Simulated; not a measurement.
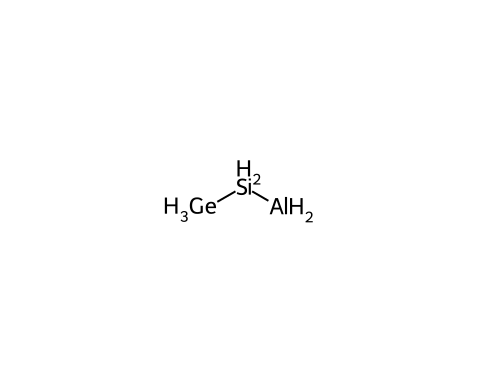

(Drawn from a calculation with the program.)

2D structure.

Give its SMILES.

[AlH2][SiH2][GeH3]

What is the molecular formula?

AlGeH7Si.

An optimisation with PBE0-D4/def2-TZVP gave a structure of which point group?

Cs.

A run of the PBE0-D4/def2-TZVP relaxation behind this (10 atoms in its input) needed 42 s on 2 threads of Arm Neoverse V2. The host was shared, so the time is rough. The program was a development build.
